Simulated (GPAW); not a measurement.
**SnO (honeycomb monolayer): G0W0 on several meshes in GPAW**

How does the mesh move the gap of SnO (honeycomb monolayer)?

Method: LDA and many-body steps on it, plane waves, in GPAW 26.7.0.

### 1. Starting point

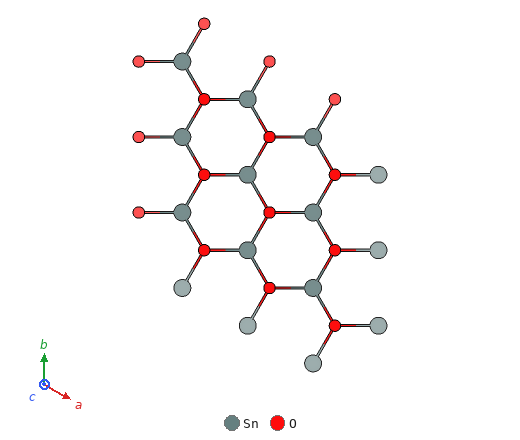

The cell as given, from above (tin teal, oxygen red). 3×3×1 cells are drawn. Some periodic images of atoms are drawn too.

The cell holds 2 atoms: 1 Sn and 1 O. Cell: a = 3.227 Å, b = 3.227 Å, c = 11.400 Å, α = 90.0°, β = 90.0°, γ = 120.0°. Vacuum lies along c.

Coordinates:

```cif
data_structure
_symmetry_space_group_name_H-M 'P 1'
_symmetry_Int_Tables_number 1
_cell_length_a 3.2274
_cell_length_b 3.2274
_cell_length_c 11.4000
_cell_angle_alpha 90.000
_cell_angle_beta 90.000
_cell_angle_gamma 120.000
_cell_volume 102.84
loop_
_atom_site_label
_atom_site_type_symbol
_atom_site_fract_x
_atom_site_fract_y
_atom_site_fract_z
_atom_site_occupancy
Sn1 Sn 0.33333 0.66667 0.45518 1
O2 O 0.66667 0.33333 0.54483 1
```

The structure was relaxed with LDA. The runs that relaxed it are not among those shown.

### 2. Empty states on the mesh, 12×12×1 mesh, 177 bands

This step: GPAW 26.7.0; DFT, LDA, plane waves, PAW.

The sums over transitions need many empty states on a uniform mesh; this step solves for them.

File run.py:

```python
import json
import numpy as np
from gpaw.mpi import world
from gpaw import GPAW

calc = GPAW('gs.gpw').fixed_density(kpts={'size': (12, 12, 1), 'gamma': True},
    nbands=206,
    convergence={'bands': 177},
    txt='nscf.txt')
calc.write('full.gpw', mode='all')
res = {}
kpts = calc.get_ibz_k_points()
res['kpts'] = kpts
res['eigenvalues'] = [calc.get_eigenvalues(kpt=k) for k in range(len(kpts))]
res['n_electrons'] = calc.get_number_of_electrons()

if world.rank == 0:
    with open('result.json', 'w') as f:
        json.dump(res, f, default=lambda x: x.tolist())
```

Started as:

```bash
$ mpirun -n 4 gpaw python run.py
```

Numbers of over 12 decimals in the logs are rounded to 6 here.

Log:

```text
Diagonalizing LCAO Hamiltonian
Converting LCAO to pw mode
convergence criteria:
- Maximum integral of absolute [eigenst]ate change: 4e-08 eV^2 / valence electron
maximum number of iterations: 100

SCF iterations
|iter     |     time |      energy | eigst |  dens |
|iter:   1|  |             | +4.60 |       |
|iter:   2|  |             | +3.40 |       |
|iter:   3|  |             | +2.30 |       |
[...]
|iter:  13|  |             | -6.54 |       |
|iter:  14|  |             | -7.03 |       |
|iter:  15|  |             | -7.43c|       |
SCF steps: 15
  __  _  _
 | _ |_)|_||  |
 |__||  | ||/\| - 26.7.0

Input parameters:
  mode=PW(ecut=600.0),
  convergence={'bands': 177},
  gpts=array([20, 20, 70]),
  kpts=MonkhorstPack(size=(12, 12, 1), gamma=True),
  maxiter=100,
  nbands=206,
  occupations=Occupations(name='fermi-dirac', width=0.001, fixmagmom=False),
  parallel={},
  xc=XC(name='LDA')
# Writing to full.gpw (mode='all')
  [... matrices ...]

timing:  # [seconds]
  Total: 0.088  # ━━━━━━━━━━━━━━━━━━━━━━━━━━━━━━━━━━━━━━━━━━━━━━━━━━━━━━━━━━━
```

Elapsed: 1.9 min, on 4 MPI ranks of Arm Neoverse V1, shared host; peak memory 1.1 GiB; 7.7 min of CPU time.

Numbers from this step:

```yaml
gap: 1.476 eV
k_of_the_valence_top: 0.3333, 0.3333, 0
k_of_the_conduction_bottom: 0.5, 0.5, 0
least_direct_gap: 2.043 eV
k_points_computed: 19
lowest_point_of_the_top_converged_band_above_the_valence_top: 78.1779 eV
```

On this mesh the gap is 1.476 eV.

### 3. 12×12×1

G0W0 replaces the xc potential by the self-energy, built once from these orbitals. Only a window of levels is corrected, while the sums run over the empty bands that the input names.

This step: G0W0 on LDA, plane waves, PAW.

File run.py:

```python
import json
import numpy as np
from gpaw.mpi import world
from gpaw.response.g0w0 import G0W0

gw = G0W0('full.gpw',
    filename='gw',
    kpts=[0, 9, 18],
    bands=(8, 12),
    ecut=48,
    nbands=77,
    truncation='2D',
    integrate_gamma='sphere',
    q0_correction=True,
    frequencies={'type': 'nonlinear', 'domega0': 0.15, 'omega2': 15.0},
    eta=0.1,
    nblocksmax=True)
gw.calculate()
res = {mode: {k: v for k, v in r.items() if k != 'sigma_eskwn'}
       for mode, r in gw.all_results.items()}

if world.rank == 0:
    with open('result.json', 'w') as f:
        json.dump(res, f, default=lambda x: x.tolist())
```

Started as:

```bash
$ mpirun -n 4 gpaw python run.py
```

Log:

```text
Using integrator: PointIntegrator
NonLinearFrequencyDescriptor(from 0.000 to 67.346 eV, 158 points)
Nonperiodic BCs:  [False False  True]
Using integrator: PointIntegrator
NonLinearFrequencyDescriptor(from 0.000 to 67.346 eV, 158 points)
Nonperiodic BCs:  [False False  True]
Applying analytical 2D correction to W:
    Evaluating Gamma point contribution to W on a 11x11x1 grid
  ___  _ _ _
 |   || | | |
 | | || | | |
 |__ ||_____|
 |___|

BZ k-points: Symmetries present (total): 6

  [... matrices ...]
144 k-points: 12 x 12 x 1 Monkhorst-Pack grid + [1/24,1/24,0.000000]
19 k-points in the irreducible part of the Brillouin zone
       k-points in crystal coordinates                weights
   0:    -0.00000000   -0.00000000    0.00000000          1/144
   1:     0.08333333   -0.00000000    0.00000000          6/144
   2:     0.16666667   -0.08333333    0.00000000          6/144
   3:     0.16666667   -0.00000000    0.00000000          6/144
   4:     0.25000000   -0.08333333    0.00000000         12/144
   5:     0.25000000   -0.00000000    0.00000000          6/144
   6:     0.33333333   -0.16666667    0.00000000          6/144
   7:     0.33333333   -0.08333333    0.00000000         12/144
   8:     0.33333333   -0.00000000    0.00000000          6/144
   9:     0.33333333    0.33333333    0.00000000          2/144
          ...
  18:     0.50000000    0.50000000    0.00000000          3/144

Distributing spins, k-points and bands (1 x 3 x 4) over 1 process
Number of blocks: 4

Quasi particle states:
k-points (IBZ indices): [0, 9, 18]
Band range: (8, 12)
  [... matrices ...]
Computational parameters:
Plane wave cut-off: 48 eV
Number of bands: 77
Coulomb cutoff: 2D
Broadening: 0.1 eV

fxc modes: GW
Kernel: RPA
Using full-frequency real axis integration
Summing all q:

Calculating screened Coulomb potential
2D Coulomb truncation
NonLinearFrequencyDescriptor(from 0.000 to 67.346 eV, 158 points)
Removing empty qpoint cache files...

Calculating chi0 body with:
    Ground state adapter containing:
    Number of spins: 1
    Number of kpoints: 144
    Number of irreducible kpoints: 19
    Number of completely occupied states: 10
    Number of partially occupied states: 10
    Occupied states memory: 4.2724609375 M / cpu

    Linear response parametrization:
    q_c: [-2.0816681711721685e-17, -2.0816681711721685e-17, 0.0]
    Number of frequency points: 158
    Planewave cutoff: 48.0
    Number of bands: 77
    Number of planewaves: 67
    Broadening (eta): 0.1
    comm.size: 4
    kncomm.size: 1
    blockcomm.size: 4

    Memory estimate of potentially large arrays:
        chi0_wGG: 2.705620 M / cpu
Integrating chi0 body.

Symmetries of q_c:
    Direct symmetries (Uq -> q): 6
    Indirect symmetries (TUq -> q): 6
In total 12 allowed symmetries.

  [... matrices ...]
19 groups of equivalent kpoints. 86.805556% reduction.

Integral kind: spectral function
Integrating chi0 head and wings.

Symmetries of q_c:
    Direct symmetries (Uq -> q): 6
    Indirect symmetries (TUq -> q): 6
In total 12 allowed symmetries.

  [... matrices ...]
19 groups of equivalent kpoints. 86.805556% reduction.

Integral kind: spectral function wings

Calculating chi0 body with:
    Ground state adapter containing:
    Number of spins: 1
    Number of kpoints: 144
    Number of irreducible kpoints: 19
    Number of completely occupied states: 10
    Number of partially occupied states: 10
[... the further q-points ...]

Results:
f:      Occupation numbers
eps:     KS-eigenvalues [eV]
vxc:     KS vxc [eV]
exx:     Exact exchange [eV]
sigma:   Self-energies [eV]
dsigma:  Self-energy derivatives
Z:       Renormalization factors
qp:      QP-energies [eV]

k-point 0 (0): (-0.000, -0.000, 0.000)                GW
band       f     eps     vxc     exx   sigma  dsigma       Z      qp
                                                                   GW
   8   1.000  -4.907 -21.064 -25.748   4.437  -0.471   0.680  -5.075
   9   1.000  -3.806 -17.593 -22.013   3.920  -0.520   0.658  -4.136
  10   0.000  -0.458 -11.437  -7.220  -2.734  -0.288   0.776   0.694
  11   0.000   3.251  -3.472  -1.614  -1.508  -0.192   0.839   3.544

k-point 1 (9): (0.333, 0.333, 0.000)                GW
band       f     eps     vxc     exx   sigma  dsigma       Z      qp
                                                                   GW
   8   1.000  -5.520 -18.810 -24.321   4.986  -0.518   0.659  -5.866
   9   1.000  -2.119 -16.275 -17.679   1.314  -0.364   0.733  -2.185
[...]
k-point 2 (18): (0.500, 0.500, 0.000)                GW
band       f     eps     vxc     exx   sigma  dsigma       Z      qp
                                                                   GW
[...]
9   1.000  -2.685 -15.845 -17.825   1.737  -0.411   0.709  -2.857
  10   0.000  -0.643 -14.657 -11.396  -1.694  -0.344   0.744   0.523
  11   0.000   3.677 -13.822  -8.339  -3.376  -0.363   0.734   5.223
```

It took 3.6 min on 4 MPI ranks; peak memory 2.4 GiB.

This step gave:

```
G0W0 gap on the points computed              : 2.708 eV
least direct G0W0 gap on the computed points : 3.380 eV
Z at the valence top                         : 0.7334
Z at the conduction bottom                   : 0.7439
starting gap on the mesh                     : 1.476 eV
k of the valence top                         : 0.3333, 0.3333, 0
k of the conduction bottom                   : 0.5, 0.5, 0
```

The gap on the mesh goes from 1.48 eV to 2.71 eV, a correction of +1.23 eV.

### 4. Empty states on the mesh, 9×9×1 mesh, 87 bands

This step: DFT, LDA, plane waves, PAW.

File run.py:

```python
import json
import numpy as np
from gpaw.mpi import world
from gpaw import GPAW

calc = GPAW('gs.gpw').fixed_density(kpts={'size': (9, 9, 1), 'gamma': True},
    nbands=101,
    convergence={'bands': 87},
    txt='nscf.txt')
calc.write('full.gpw', mode='all')
res = {}
kpts = calc.get_ibz_k_points()
res['kpts'] = kpts
res['eigenvalues'] = [calc.get_eigenvalues(kpt=k) for k in range(len(kpts))]
res['n_electrons'] = calc.get_number_of_electrons()

if world.rank == 0:
    with open('result.json', 'w') as f:
        json.dump(res, f, default=lambda x: x.tolist())
```

Started as:

```bash
$ mpirun -n 4 gpaw python run.py
```

Log:

```text
Diagonalizing LCAO Hamiltonian
Converting LCAO to pw mode
convergence criteria:
- Maximum integral of absolute [eigenst]ate change: 4e-08 eV^2 / valence electron
maximum number of iterations: 100

SCF iterations
|iter     |     time |      energy | eigst |  dens |
|iter:   1|  |             | +4.19 |       |
|iter:   2|  |             | +2.89 |       |
|iter:   3|  |             | +1.74 |       |
[...]
|iter:  12|  |             | -6.52 |       |
|iter:  13|  |             | -7.21 |       |
|iter:  14|  |             | -7.82c|       |
SCF steps: 14
  __  _  _
 | _ |_)|_||  |
 |__||  | ||/\| - 26.7.0

Input parameters:
  mode=PW(ecut=600.0),
  convergence={'bands': 87},
  gpts=array([20, 20, 70]),
  kpts=MonkhorstPack(size=(9, 9, 1), gamma=True),
  maxiter=100,
  nbands=101,
  occupations=Occupations(name='fermi-dirac', width=0.001, fixmagmom=False),
  parallel={},
  xc=XC(name='LDA')
# Writing to full.gpw (mode='all')
  [... matrices ...]

timing:  # [seconds]
  Total: 0.070  # ━━━━━━━━━━━━━━━━━━━━━━━━━━━━━━━━━━━━━━━━━━━━━━━━━━━━━━━━━━━
```

Elapsed: 28 s, on 4 MPI ranks; peak memory 0.88 GiB.

This step gave:

```yaml
gap: 1.661 eV
k_of_the_valence_top: 0.3333, 0.3333, 0
k_of_the_conduction_bottom: 0, 0, 0
least_direct_gap: 2.181 eV
k_points_computed: 12
lowest_point_of_the_top_converged_band_above_the_valence_top: 47.16 eV
```

On this mesh the gap is 1.661 eV.

### 5. 9×9×1

This step: G0W0 on LDA, plane waves, PAW.

File run.py:

```python
import json
import numpy as np
from gpaw.mpi import world
from gpaw.response.g0w0 import G0W0

gw = G0W0('full.gpw',
    filename='gw',
    kpts=[0, 6, 11],
    bands=(8, 12),
    ecut=48,
    nbands=77,
    truncation='2D',
    integrate_gamma='sphere',
    q0_correction=True,
    frequencies={'type': 'nonlinear', 'domega0': 0.15, 'omega2': 15.0},
    eta=0.1,
    nblocksmax=True)
gw.calculate()
res = {mode: {k: v for k, v in r.items() if k != 'sigma_eskwn'}
       for mode, r in gw.all_results.items()}

if world.rank == 0:
    with open('result.json', 'w') as f:
        json.dump(res, f, default=lambda x: x.tolist())
```

Started as:

```bash
$ mpirun -n 4 gpaw python run.py
```

Log:

```text
Using integrator: PointIntegrator
NonLinearFrequencyDescriptor(from 0.000 to 67.346 eV, 158 points)
Nonperiodic BCs:  [False False  True]
Using integrator: PointIntegrator
NonLinearFrequencyDescriptor(from 0.000 to 67.346 eV, 158 points)
Nonperiodic BCs:  [False False  True]
Applying analytical 2D correction to W:
    Evaluating Gamma point contribution to W on a 15x15x1 grid
  ___  _ _ _
 |   || | | |
 | | || | | |
 |__ ||_____|
 |___|

BZ k-points: Symmetries present (total): 6

  [... matrices ...]
81 k-points: 9 x 9 x 1 Monkhorst-Pack grid
12 k-points in the irreducible part of the Brillouin zone
       k-points in crystal coordinates                weights
   0:     0.00000000    0.00000000    0.00000000          1/81
   1:     0.11111111    0.00000000    0.00000000          6/81
   2:     0.22222222   -0.11111111    0.00000000          6/81
[...]
9:     0.44444444    0.00000000    0.00000000          6/81
          ...
  11:     0.44444444    0.44444444    0.00000000          6/81

Distributing spins, k-points and bands (1 x 3 x 4) over 1 process
Number of blocks: 4

Quasi particle states:
k-points (IBZ indices): [0, 6, 11]
Band range: (8, 12)
  [... matrices ...]
Computational parameters:
Plane wave cut-off: 48 eV
Number of bands: 77
Coulomb cutoff: 2D
Broadening: 0.1 eV

fxc modes: GW
Kernel: RPA
Using full-frequency real axis integration
Summing all q:

Calculating screened Coulomb potential
2D Coulomb truncation
NonLinearFrequencyDescriptor(from 0.000 to 67.346 eV, 158 points)
Removing empty qpoint cache files...

Calculating chi0 body with:
    Ground state adapter containing:
    Number of spins: 1
    Number of kpoints: 81
    Number of irreducible kpoints: 12
    Number of completely occupied states: 10
[...]
Memory estimate of potentially large arrays:
        chi0_wGG: 2.705620 M / cpu
Integrating chi0 body.

Symmetries of q_c:
    Direct symmetries (Uq -> q): 6
    Indirect symmetries (TUq -> q): 6
In total 12 allowed symmetries.

  [... matrices ...]
12 groups of equivalent kpoints. 85.185185% reduction.

Integral kind: spectral function
Integrating chi0 head and wings.

Symmetries of q_c:
    Direct symmetries (Uq -> q): 6
    Indirect symmetries (TUq -> q): 6
In total 12 allowed symmetries.

  [... matrices ...]
12 groups of equivalent kpoints. 85.185185% reduction.

Integral kind: spectral function wings

Calculating chi0 body with:
    Ground state adapter containing:
    Number of spins: 1
    Number of kpoints: 81
    Number of irreducible kpoints: 12
    Number of completely occupied states: 10
    Number of partially occupied states: 10
    Occupied states memory: 4.2724609375 M / cpu

[... the further q-points ...]

Results:
f:      Occupation numbers
eps:     KS-eigenvalues [eV]
vxc:     KS vxc [eV]
exx:     Exact exchange [eV]
sigma:   Self-energies [eV]
dsigma:  Self-energy derivatives
Z:       Renormalization factors
qp:      QP-energies [eV]

k-point 0 (0): (0.000, 0.000, 0.000)                GW
band       f     eps     vxc     exx   sigma  dsigma       Z      qp
                                                                   GW
   8   1.000  -4.907 -21.064 -25.748   4.412  -0.469   0.681  -5.093
   9   1.000  -3.806 -17.593 -22.013   3.897  -0.521   0.658  -4.151
  10   0.000  -0.458 -11.437  -7.220  -2.713  -0.296   0.772   0.704
[...]
k-point 1 (6): (0.333, 0.333, 0.000)                GW
band       f     eps     vxc     exx   sigma  dsigma       Z      qp
                                                                   GW
[...]
k-point 2 (11): (0.444, 0.444, 0.000)                GW
band       f     eps     vxc     exx   sigma  dsigma       Z      qp
                                                                   GW
[...]
10   0.000  -0.392 -14.900 -11.553  -1.716  -0.352   0.739   0.814
  11   0.000   3.791 -14.325  -8.770  -3.387  -0.354   0.738   5.392
```

The job ended after 81 s (4 MPI ranks; peak memory 1.9 GiB).

This step gave:

```yaml
g0w0_gap_on_the_points_computed: 2.907 eV
least_direct_g0w0_gap_on_the_computed_points: 3.565 eV
z_at_the_valence_top: 0.7329
z_at_the_conduction_bottom: 0.7718
starting_gap_on_the_mesh: 1.661 eV
k_of_the_valence_top: 0.3333, 0.3333, 0
k_of_the_conduction_bottom: 0, 0, 0
```

Against G0W0 in GPAW (12×12×1 mesh, 77 bands, screening to 48 eV, full frequency, Hilbert transform), the gap moves by +0.199 eV.

### 6. The runs together

Times are wall times on 4 MPI ranks of Arm Neoverse V1, shared host, good to a factor of about two.

| run | mesh | bands | screening cutoff (eV) | DFT gap (eV) | gap on the mesh (eV) | direct (eV) | time |
| --- | --- | --- | --- | --- | --- | --- | --- |
| 12×12×1 | 12×12×1 | 77 | 48 | 1.476 | 2.708 | 3.380 | 3.6 min |
| 9×9×1 | 9×9×1 | 77 | 48 | 1.661 | 2.907 | 3.565 | 81 s |

### 7. Outcome

| Property | Result |
| --- | --- |
| 12×12×1 | 2.708 eV |
| 9×9×1 | 2.907 eV |
| known limits | not at the basis limit; no spin-orbit coupling |

**Reading.** 9×9×1: +0.199 eV against 12×12×1, +0.185 eV of it in the start. Bands and cutoff are finite, so the gap is not at the basis limit. The miss can reach some tenths of an eV and take either sign; the mesh is an error of its own. These stock PAW sets were not made for GW. In the G0W0 runs levels were corrected at 3 k points alone, so a gap called «on the mesh» is the least over those, and an edge elsewhere would be missed. The many-body steps are scalar-relativistic: spin-orbit coupling is not in them.

[Paths, hosts, dates, memory and timing lines, banners, echoed tables and standing remarks are left out of the program output.]

[Logs are printed without paths, hosts, clocks, repeated set-up lines and the standing remarks that a program may print on its own settings, such as how far it seeks lower states.]

[Runs of the session that timed out or met a known fault of the program may be left out.]

[Hosts, paths, dates, database ids (printed as entryN), source tags and the programs' standing remarks are cut or masked in the printed files.]
